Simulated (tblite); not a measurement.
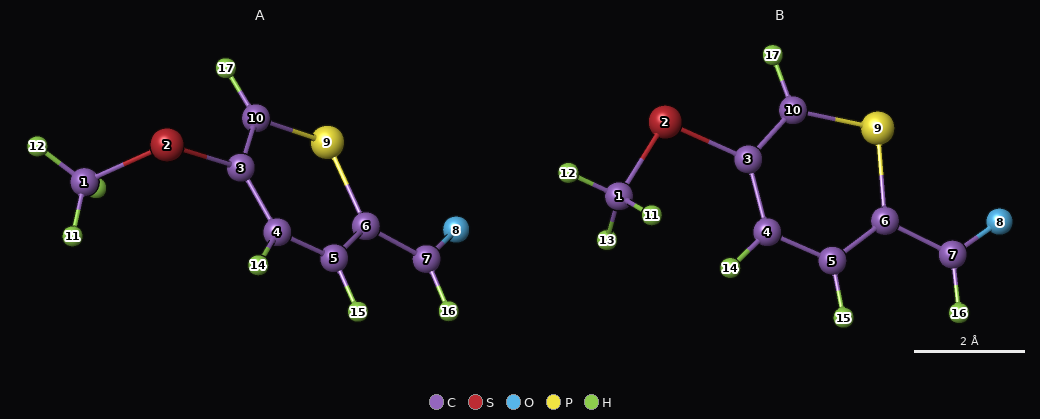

Two geometries of C$_{7}$H$_{7}$OPS, drawn at one scale. One is the start of a relaxation, the other its converged end. The picture is a ball-and-stick view, seen at a tilt.

Method: tblite 0.8.0, GFN2-xTB geometry optimisation, gas phase. 

Question: Which of the two is the end point?

Answer: Structure B is the relaxed one. The atom that moves furthest after the best rigid fit is H11 (1.42 Å). By element the largest moves are H 1.42 Å, S 1.26 Å, O 0.89 Å, C 0.80 Å, P 0.63 Å. Among the contacts that change: C7–O8 1.255 → 1.209 Å, C1–H11 1.124 → 1.086 Å, S2–C3 1.795 → 1.764 Å, C5–H15 1.113 → 1.084 Å. Among the angles between lasting bonds that change: C6–P9–C10 111.6° → 99.0°, C3–C10–P9 115.3° → 126.7°, C5–C6–P9 114.3° → 124.9°. Among other motions, torsion angles change about S2–C3 by about 90°, C1–S2 by about 35°. The energy falls by 20.0 kcal/mol in 158 geometry steps. The run took 1.4 s on 1 thread of Arm Neoverse V1, with other jobs on the host.
